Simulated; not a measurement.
**Run report: GeSi$_{16}$, molecular dynamics (part 1 of 5)**

System: GeSi$_{16}$ (defect cell, 17 atoms in the cell).
Method: DFT PBE, scalar-relativistic, plane waves, PAW, PAW set soft_1, no spin polarisation.

It belongs to a series of runs on one base structure; here: dynamics from the last frame of the run before. Figures and captions count atoms from 1; the log counts them from 0 in places.

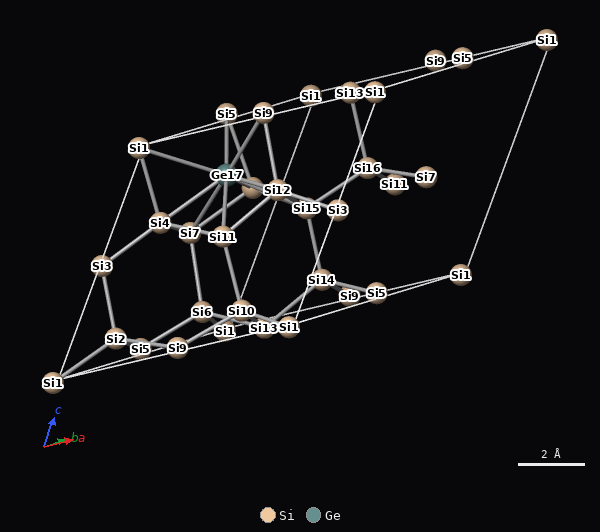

Figure 1. The input geometry (ball-and-stick view of the cell of the calculation, seen at an oblique angle; atoms are numbered from 1 in the order of the input).

### Input
```yaml
accuracy: low
crystal:
  lattice:
    - [0.0, 5.43, 5.43]
    - [5.43, 0.0, 5.43]
    - [5.43, 5.43, 0.0]
  atoms:
    - { symbol: Si, position: [0.0067146, -0.03483118, -0.00818515] }
    - { symbol: Si, position: [0.11047619, 0.12366481, 0.12072722] }
    - { symbol: Si, position: [-0.01785656, 0.03977905, 0.47872666] }
    - { symbol: Si, position: [0.11535715, 0.13082451, 0.61086032] }
    - { symbol: Si, position: [-0.03095762, 0.51077966, 0.0242421] }
    - { symbol: Si, position: [0.13898971, 0.58502498, 0.12490999] }
    - { symbol: Si, position: [-0.00725972, 0.52420313, 0.50924236] }
    - { symbol: Si, position: [0.12237446, 0.64104627, 0.64396466] }
    - { symbol: Si, position: [0.49537187, 0.00723079, 0.01579967] }
    - { symbol: Si, position: [0.6432702, 0.12962656, 0.11226463] }
    - { symbol: Si, position: [0.52118538, 0.00117667, 0.48483193] }
    - { symbol: Si, position: [0.6323832, 0.09174128, 0.63578779] }
    - { symbol: Si, position: [0.52438307, 0.4859652, -0.01143651] }
    - { symbol: Si, position: [0.60243134, 0.63806422, 0.14012344] }
    - { symbol: Si, position: [0.50248764, 0.50840623, 0.4966379] }
    - { symbol: Si, position: [0.62841942, 0.63197436, 0.61047201] }
    - { symbol: Ge, position: [0.25793039, 0.24842554, 0.75356332] }
basis:
  ecutwfc: 420.0
kpoints:
  mp_grid: { grid: [2, 2, 2] }
hamiltonian:
  xc: pbe
  pseudopotentials: { kind: paw, paw: { folder: soft_1 } }
scf:
  occupations: { method: fermi_dirac, width: 0.02 }
  lower_state_search: "off"
md:
  timestep: 2
  n_steps: 250
  ensemble: nve
  temperature: 840.0
  initial_velocities: maxwell_boltzmann
  seed: 427003
```

Run as:
```bash
dft run input.yaml --threads 1 --pin off --max-ram 3072MiB --backend cpu --events-out ev --progress --plain --runs-dir out
```

### What the program printed
```
Warning: md: disabling space-group detection — thermal motion breaks the input geometry's symmetry, so no spatial operation reduces the k-mesh or symmetrises the density; time reversal is kept, so that k and −k are solved as one point where they differ and the mesh holds both, and exact exchange and, on two spinor components, a DFT+U term hold to it where the run has them: on two components no moment then forms, and a state that bears one, which a typed moment (crystal.atoms[].spin; refused beside efield: under a hybrid functional) reaches, can lie lower, under hf by electronvolts; crystal.symmetry.detect: false (a key that needs symmetry detection or time reversal refuses this as the deck is read) with time_reversal: false beside it drops time reversal too
Engine: dft, aarch64-unknown-linux-gnu
Pseudopotentials: kind: paw
Pseudopotential: Si, paw, valence charge 4, recommended cutoff 420 eV (normal), [file]
Pseudopotential: Ge, paw, valence charge 14, recommended cutoff 420 eV (normal), [file]
Functional definition: PBE
  parameter kappa = 0.804
  parameter beta = 0.06672455060314922
  exchange = pbe_x(kappa = kappa, mu = beta*pi^2/3)
  correlation = pbe_c(beta = beta)
Crystal: 17 atoms, lattice volume = 320.206 Å³
Basis set: ecut = 420 eV, 6231 PW (Γ), exchange–correlation on 108×108×108 points (8 copies of the dense FFT grid, shifted against one another)
Bands: 56, of which v1, the nominal top of the filled ones, is band 39 counted from 1 (38 counted from 0)
Symmetry: 1 space group operations
k-points: 8
Non-local potential: Si, projectors of the file, l = 0: 2, l = 1: 2, l = 2: 1
Non-local potential: Ge, projectors of the file, l = 0: 2, l = 1: 2, l = 2: 3, l = 3: 1
PAW form: soft (Blöchl's): semilocal exchange-correlation on the pseudo side does not see the compensation charge
PAW one-centre angular grid: Si, 110 points (default); XC on 64 Gauss nodes
PAW one-centre angular grid: Ge, 590 points (default); XC on 64 Gauss nodes
Initial density: superposition of atomic densities (chi_scale 0.1, normalization cell, long waves kept (reshape's long-wave potential 0.02 eV rms))
Initial wavefunctions: pseudopotential atomic-orbital guess
Functional: x = pbe(κ = 0.804, μ = 0.2195149727645171), c = pbe(β = 0.06672455060314922)
SCF iter   1: F=—  HF=-14463.785155 eV  |F-HF|=—  |Δ(HF+E_count)|=         —  Δρ=4.57e-2  dr2=6.43e0  ethr=3.10e-3  ⟨swp⟩=9.2  Hψ=2528  notcnv=0  defer=14
preconditioner: auto → Resta (q_TF=auto, 2.156 Å⁻¹)  ε∞=5.5  [insulator: Δε(μ)=0.067 eV  Ē_g=8.090 eV  σ=0.020 eV  W_gap=0.68  n_scr=58 (ndim 8)  ℏωp=17.1 eV  f_vac=0.000  D(μ)=4.08/eV (n_scr^D=14)  ε∞_Penn≈5.5]
SCF iter   2: F=—  HF=-14462.628847 eV  |F-HF|=—  |Δ(HF+E_count)|=    1.16e0  Δρ=2.63e-2  dr2=2.15e0  ethr=3.10e-3  ⟨swp⟩=2.1  Hψ=579  notcnv=0  defer=72
SCF iter   3: F=—  HF=-14462.127860 eV  |F-HF|=—  |Δ(HF+E_count)|=   5.01e-1  Δρ=2.84e-3  dr2=4.26e-2  ethr=2.76e-3  ⟨swp⟩=3.0  Hψ=744  notcnv=0  defer=74
SCF iter   4: F=—  HF=-14462.121274 eV  |F-HF|=—  |Δ(HF+E_count)|=   6.59e-3  Δρ=1.64e-3  dr2=1.00e-2  ethr=5.46e-5  ⟨swp⟩=3.0  Hψ=790  notcnv=0  defer=74
SCF iter   5: F=—  HF=-14462.125788 eV  |F-HF|=—  |Δ(HF+E_count)|=   4.51e-3  Δρ=5.61e-4  dr2=1.37e-3  ethr=1.29e-5  ⟨swp⟩=2.0  Hψ=748  notcnv=0  defer=74
SCF iter   6: F=—  HF=-14462.127035 eV  |F-HF|=—  |Δ(HF+E_count)|=   1.25e-3  Δρ=1.22e-4  dr2=6.92e-5  ethr=1.75e-6  ⟨swp⟩=2.0  Hψ=689  notcnv=0  defer=74
SCF iter   7: F=—  HF=-14462.127119 eV  |F-HF|=—  |Δ(HF+E_count)|=   8.43e-5  Δρ=2.98e-5  dr2=3.02e-6  ethr=8.87e-8  ⟨swp⟩=2.0  Hψ=690  notcnv=0  defer=74
SCF iter   8: F=—  HF=-14462.127086 eV  |F-HF|=—  |Δ(HF+E_count)|=   3.31e-5  Δρ=6.33e-6  dr2=1.85e-7  ethr=3.87e-9  ⟨swp⟩=2.0  Hψ=724  notcnv=0  defer=74
SCF iter   9: F=—  HF=-14462.127086 eV  |F-HF|=—  |Δ(HF+E_count)|=   2.04e-7  Δρ=1.87e-6  dr2=2.74e-8  ethr=2.18e-11  ⟨swp⟩=5.4  Hψ=1561  notcnv=0
SCF iter  10: F=-14462.127087 eV  HF=-14462.127087 eV  |F-HF|=3.46e-10  |Δ(HF+E_count)|=   1.08e-8  Δρ=5.33e-7  dr2=1.88e-9  ethr=2.18e-11  ⟨swp⟩=4.4  Hψ=1369  notcnv=0
SCF 1 converged in 10 iterations: F = -14462.127087 eV  dr2 = 1.88e-9
  greatest PAW one-centre occupation: 0.998 electrons in one spin orbital (limit 2), on the Ge atom at site 16 (counted from 0), in its partial waves of l = 2
md step     0: t =     0.00 fs  T =   840.0 K  F+E_penalty+E_count = -14462.12708650 eV  E_kin = 1.737254 eV  conserved = -14460.38983212 eV  (10 SCF iters)
Initial density: handed on by an earlier stage of this run
Initial wavefunctions: those handed on with the density
iter 1 solved again at ethr=7.76e-6 eV; its pass at ethr=3.10e-3 eV (dr2=6.05e-3 eV) is discarded
SCF iter   1: F=—  HF=-14462.159815 eV  |F-HF|=—  |Δ(HF+E_count)|=         —  Δρ=1.36e-3  dr2=6.79e-3  ethr=7.76e-6  ⟨swp⟩=5.8  Hψ=2578  notcnv=0  defer=1
preconditioner: auto → Resta (q_TF=auto, 2.156 Å⁻¹)  ε∞=5.6  [insulator: Δε(μ)=0.062 eV  Ē_g=7.957 eV  σ=0.020 eV  W_gap=0.65  n_scr=58 (ndim 8)  ℏωp=17.1 eV  f_vac=0.000  D(μ)=4.03/eV (n_scr^D=14)  ε∞_Penn≈5.6]
SCF iter   2: F=—  HF=-14462.158649 eV  |F-HF|=—  |Δ(HF+E_count)|=   1.17e-3  Δρ=7.36e-4  dr2=1.46e-3  ethr=7.76e-6  ⟨swp⟩=1.4  Hψ=470  notcnv=0
SCF iter   3: F=—  HF=-14462.158428 eV  |F-HF|=—  |Δ(HF+E_count)|=   2.21e-4  Δρ=1.23e-4  dr2=4.04e-5  ethr=1.87e-6  ⟨swp⟩=2.9  Hψ=747  notcnv=0
SCF iter   4: F=—  HF=-14462.158414 eV  |F-HF|=—  |Δ(HF+E_count)|=   1.43e-5  Δρ=3.43e-5  dr2=4.05e-6  ethr=5.18e-8  ⟨swp⟩=2.0  Hψ=759  notcnv=0
SCF iter   5: F=—  HF=-14462.158377 eV  |F-HF|=—  |Δ(HF+E_count)|=   3.72e-5  Δρ=1.16e-5  dr2=5.30e-7  ethr=5.20e-9  ⟨swp⟩=2.0  Hψ=760  notcnv=0
SCF iter   6: F=—  HF=-14462.158377 eV  |F-HF|=—  |Δ(HF+E_count)|=   1.66e-7  Δρ=3.56e-6  dr2=5.01e-8  ethr=6.79e-10  ⟨swp⟩=2.0  Hψ=762  notcnv=0
SCF iter   7: F=-14462.158377 eV  HF=-14462.158377 eV  |F-HF|=1.00e-9  |Δ(HF+E_count)|=   4.12e-8  Δρ=6.75e-7  dr2=2.38e-9  ethr=2.18e-11  ⟨swp⟩=4.8  Hψ=1397  notcnv=0
SCF 2 converged in 7 iterations: F = -14462.158377 eV  dr2 = 2.38e-9
md step     1: t =     2.00 fs  T =   855.1 K  F+E_penalty+E_count = -14462.15837698 eV  E_kin = 1.768383 eV  conserved = -14460.38999396 eV  (7 SCF iters)
[... from here on the SCF iterations and repeated set-up lines of each step are left out, up to the last step ...]
md step     2: t =     4.00 fs  T =   871.5 K  F+E_penalty+E_count = -14462.19275414 eV  E_kin = 1.802458 eV  conserved = -14460.39029627 eV  (7 SCF iters)
md step     3: t =     6.00 fs  T =   886.9 K  F+E_penalty+E_count = -14462.22487140 eV  E_kin = 1.834197 eV  conserved = -14460.39067466 eV  (7 SCF iters)
md step     4: t =     8.00 fs  T =   897.9 K  F+E_penalty+E_count = -14462.24805779 eV  E_kin = 1.856945 eV  conserved = -14460.39111309 eV  (7 SCF iters)
md step     5: t =    10.00 fs  T =   901.1 K  F+E_penalty+E_count = -14462.25506560 eV  E_kin = 1.863541 eV  conserved = -14460.39152458 eV  (5 SCF iters)
md step     6: t =    12.00 fs  T =   893.4 K  F+E_penalty+E_count = -14462.23952582 eV  E_kin = 1.847781 eV  conserved = -14460.39174516 eV  (4 SCF iters)
md step     7: t =    14.00 fs  T =   873.4 K  F+E_penalty+E_count = -14462.19807986 eV  E_kin = 1.806416 eV  conserved = -14460.39166395 eV  (5 SCF iters)
md step     8: t =    16.00 fs  T =   841.5 K  F+E_penalty+E_count = -14462.13165920 eV  E_kin = 1.740299 eV  conserved = -14460.39135988 eV  (4 SCF iters)
md step     9: t =    18.00 fs  T =   799.7 K  F+E_penalty+E_count = -14462.04484067 eV  E_kin = 1.653945 eV  conserved = -14460.39089528 eV  (6 SCF iters)
md step    10: t =    20.00 fs  T =   751.7 K  F+E_penalty+E_count = -14461.94487982 eV  E_kin = 1.554557 eV  conserved = -14460.39032307 eV  (7 SCF iters)
md step    11: t =    22.00 fs  T =   701.7 K  F+E_penalty+E_count = -14461.84085500 eV  E_kin = 1.451161 eV  conserved = -14460.38969444 eV  (4 SCF iters)
md step    12: t =    24.00 fs  T =   654.5 K  F+E_penalty+E_count = -14461.74276756 eV  E_kin = 1.353690 eV  conserved = -14460.38907761 eV  (4 SCF iters)
md step    13: t =    26.00 fs  T =   615.0 K  F+E_penalty+E_count = -14461.66039895 eV  E_kin = 1.271838 eV  conserved = -14460.38856054 eV  (4 SCF iters)
md step    14: t =    28.00 fs  T =   586.8 K  F+E_penalty+E_count = -14461.60189175 eV  E_kin = 1.213659 eV  conserved = -14460.38823277 eV  (3 SCF iters)
md step    15: t =    30.00 fs  T =   572.6 K  F+E_penalty+E_count = -14461.57237842 eV  E_kin = 1.184221 eV  conserved = -14460.38815695 eV  (4 SCF iters)
md step    16: t =    32.00 fs  T =   572.8 K  F+E_penalty+E_count = -14461.57301799 eV  E_kin = 1.184661 eV  conserved = -14460.38835739 eV  (4 SCF iters)
md step    17: t =    34.00 fs  T =   586.0 K  F+E_penalty+E_count = -14461.60068701 eV  E_kin = 1.211886 eV  conserved = -14460.38880091 eV  (4 SCF iters)
md step    18: t =    36.00 fs  T =   608.8 K  F+E_penalty+E_count = -14461.64854605 eV  E_kin = 1.259149 eV  conserved = -14460.38939664 eV  (4 SCF iters)
md step    19: t =    38.00 fs  T =   637.0 K  F+E_penalty+E_count = -14461.70742414 eV  E_kin = 1.317399 eV  conserved = -14460.39002559 eV  (4 SCF iters)
md step    20: t =    40.00 fs  T =   665.8 K  F+E_penalty+E_count = -14461.76762127 eV  E_kin = 1.377047 eV  conserved = -14460.39057472 eV  (7 SCF iters)
md step    21: t =    42.00 fs  T =   691.3 K  F+E_penalty+E_count = -14461.82061133 eV  E_kin = 1.429636 eV  conserved = -14460.39097563 eV  (5 SCF iters)
md step    22: t =    44.00 fs  T =   710.3 K  F+E_penalty+E_count = -14461.86017471 eV  E_kin = 1.468973 eV  conserved = -14460.39120193 eV  (4 SCF iters)
md step    23: t =    46.00 fs  T =   721.2 K  F+E_penalty+E_count = -14461.88286430 eV  E_kin = 1.491603 eV  conserved = -14460.39126173 eV  (4 SCF iters)
md step    24: t =    48.00 fs  T =   723.7 K  F+E_penalty+E_count = -14461.88784680 eV  E_kin = 1.496642 eV  conserved = -14460.39120500 eV  (4 SCF iters)
md step    25: t =    50.00 fs  T =   718.1 K  F+E_penalty+E_count = -14461.87620555 eV  E_kin = 1.485126 eV  conserved = -14460.39107987 eV  (4 SCF iters)
md step    26: t =    52.00 fs  T =   705.6 K  F+E_penalty+E_count = -14461.85017601 eV  E_kin = 1.459252 eV  conserved = -14460.39092379 eV  (4 SCF iters)
md step    27: t =    54.00 fs  T =   687.5 K  F+E_penalty+E_count = -14461.81256159 eV  E_kin = 1.421806 eV  conserved = -14460.39075602 eV  (4 SCF iters)
md step    28: t =    56.00 fs  T =   665.3 K  F+E_penalty+E_count = -14461.76647643 eV  E_kin = 1.375919 eV  conserved = -14460.39055759 eV  (4 SCF iters)
md step    29: t =    58.00 fs  T =   640.8 K  F+E_penalty+E_count = -14461.71558052 eV  E_kin = 1.325290 eV  conserved = -14460.39029009 eV  (4 SCF iters)
md step    30: t =    60.00 fs  T =   616.3 K  F+E_penalty+E_count = -14461.66455502 eV  E_kin = 1.274617 eV  conserved = -14460.38993842 eV  (7 SCF iters)
md step    31: t =    62.00 fs  T =   594.6 K  F+E_penalty+E_count = -14461.61927756 eV  E_kin = 1.229750 eV  conserved = -14460.38952784 eV  (4 SCF iters)
md step    32: t =    64.00 fs  T =   578.9 K  F+E_penalty+E_count = -14461.58639545 eV  E_kin = 1.197269 eV  conserved = -14460.38912674 eV  (3 SCF iters)
md step    33: t =    66.00 fs  T =   572.2 K  F+E_penalty+E_count = -14461.57228619 eV  E_kin = 1.183458 eV  conserved = -14460.38882857 eV  (3 SCF iters)
md step    34: t =    68.00 fs  T =   576.8 K  F+E_penalty+E_count = -14461.58163862 eV  E_kin = 1.192915 eV  conserved = -14460.38872403 eV  (3 SCF iters)
md step    35: t =    70.00 fs  T =   593.4 K  F+E_penalty+E_count = -14461.61608867 eV  E_kin = 1.227218 eV  conserved = -14460.38887117 eV  (4 SCF iters)
md step    36: t =    72.00 fs  T =   620.9 K  F+E_penalty+E_count = -14461.67337136 eV  E_kin = 1.284099 eV  conserved = -14460.38927270 eV  (3 SCF iters)
md step    37: t =    74.00 fs  T =   656.3 K  F+E_penalty+E_count = -14461.74729514 eV  E_kin = 1.357422 eV  conserved = -14460.38987287 eV  (4 SCF iters)
md step    38: t =    76.00 fs  T =   695.3 K  F+E_penalty+E_count = -14461.82860270 eV  E_kin = 1.438038 eV  conserved = -14460.39056484 eV  (4 SCF iters)
md step    39: t =    78.00 fs  T =   732.6 K  F+E_penalty+E_count = -14461.90649883 eV  E_kin = 1.515232 eV  conserved = -14460.39126732 eV  (4 SCF iters)
md step    40: t =    80.00 fs  T =   763.1 K  F+E_penalty+E_count = -14461.97002578 eV  E_kin = 1.578124 eV  conserved = -14460.39190188 eV  (7 SCF iters)
md step    41: t =    82.00 fs  T =   781.9 K  F+E_penalty+E_count = -14462.00948264 eV  E_kin = 1.617152 eV  conserved = -14460.39233103 eV  (5 SCF iters)
md step    42: t =    84.00 fs  T =   786.2 K  F+E_penalty+E_count = -14462.01835757 eV  E_kin = 1.625898 eV  conserved = -14460.39245926 eV  (4 SCF iters)
md step    43: t =    86.00 fs  T =   774.9 K  F+E_penalty+E_count = -14461.99479173 eV  E_kin = 1.602549 eV  conserved = -14460.39224296 eV  (4 SCF iters)
md step    44: t =    88.00 fs  T =   749.7 K  F+E_penalty+E_count = -14461.94217223 eV  E_kin = 1.550461 eV  conserved = -14460.39171153 eV  (3 SCF iters)
md step    45: t =    90.00 fs  T =   714.5 K  F+E_penalty+E_count = -14461.86866516 eV  E_kin = 1.477702 eV  conserved = -14460.39096299 eV  (4 SCF iters)
md step    46: t =    92.00 fs  T =   674.8 K  F+E_penalty+E_count = -14461.78569827 eV  E_kin = 1.395554 eV  conserved = -14460.39014462 eV  (4 SCF iters)
md step    47: t =    94.00 fs  T =   636.4 K  F+E_penalty+E_count = -14461.70567651 eV  E_kin = 1.316252 eV  conserved = -14460.38942498 eV  (4 SCF iters)
md step    48: t =    96.00 fs  T =   604.6 K  F+E_penalty+E_count = -14461.63939612 eV  E_kin = 1.250445 eV  conserved = -14460.38895137 eV  (4 SCF iters)
md step    49: t =    98.00 fs  T =   582.7 K  F+E_penalty+E_count = -14461.59388051 eV  E_kin = 1.205099 eV  conserved = -14460.38878132 eV  (5 SCF iters)
md step    50: t =   100.00 fs  T =   571.8 K  F+E_penalty+E_count = -14461.57152896 eV  E_kin = 1.182662 eV  conserved = -14460.38886666 eV  (8 SCF iters)
md step    51: t =   102.00 fs  T =   571.3 K  F+E_penalty+E_count = -14461.57075495 eV  E_kin = 1.181643 eV  conserved = -14460.38911183 eV  (4 SCF iters)
md step    52: t =   104.00 fs  T =   579.2 K  F+E_penalty+E_count = -14461.58733069 eV  E_kin = 1.197868 eV  conserved = -14460.38946239 eV  (5 SCF iters)
md step    53: t =   106.00 fs  T =   592.5 K  F+E_penalty+E_count = -14461.61530932 eV  E_kin = 1.225384 eV  conserved = -14460.38992501 eV  (5 SCF iters)
md step    54: t =   108.00 fs  T =   607.7 K  F+E_penalty+E_count = -14461.64730130 eV  E_kin = 1.256874 eV  conserved = -14460.39042732 eV  (5 SCF iters)
md step    55: t =   110.00 fs  T =   621.3 K  F+E_penalty+E_count = -14461.67566308 eV  E_kin = 1.284904 eV  conserved = -14460.39075944 eV  (6 SCF iters)
md step    56: t =   112.00 fs  T =   630.5 K  F+E_penalty+E_count = -14461.69483341 eV  E_kin = 1.303926 eV  conserved = -14460.39090736 eV  (5 SCF iters)
md step    57: t =   114.00 fs  T =   633.9 K  F+E_penalty+E_count = -14461.70193079 eV  E_kin = 1.311005 eV  conserved = -14460.39092550 eV  (4 SCF iters)
md step    58: t =   116.00 fs  T =   631.2 K  F+E_penalty+E_count = -14461.69621410 eV  E_kin = 1.305370 eV  conserved = -14460.39084380 eV  (4 SCF iters)
md step    59: t =   118.00 fs  T =   622.8 K  F+E_penalty+E_count = -14461.67866184 eV  E_kin = 1.287984 eV  conserved = -14460.39067788 eV  (4 SCF iters)
md step    60: t =   120.00 fs  T =   609.9 K  F+E_penalty+E_count = -14461.65170820 eV  E_kin = 1.261268 eV  conserved = -14460.39044067 eV  (7 SCF iters)
md step    61: t =   122.00 fs  T =   594.2 K  F+E_penalty+E_count = -14461.61898805 eV  E_kin = 1.228832 eV  conserved = -14460.39015568 eV  (4 SCF iters)
md step    62: t =   124.00 fs  T =   577.9 K  F+E_penalty+E_count = -14461.58494808 eV  E_kin = 1.195087 eV  conserved = -14460.38986100 eV  (3 SCF iters)
md step    63: t =   126.00 fs  T =   563.1 K  F+E_penalty+E_count = -14461.55425822 eV  E_kin = 1.164656 eV  conserved = -14460.38960232 eV  (4 SCF iters)
md step    64: t =   128.00 fs  T =   552.0 K  F+E_penalty+E_count = -14461.53107483 eV  E_kin = 1.141649 eV  conserved = -14460.38942564 eV  (3 SCF iters)
```

Run time: the PBE dynamics run behind this (17 atoms in its input) took 17 min of wall time on one thread of Arm Neoverse V2, with a peak memory of 0.66 GiB. The host was shared, so the time is rough. The program was a development build.
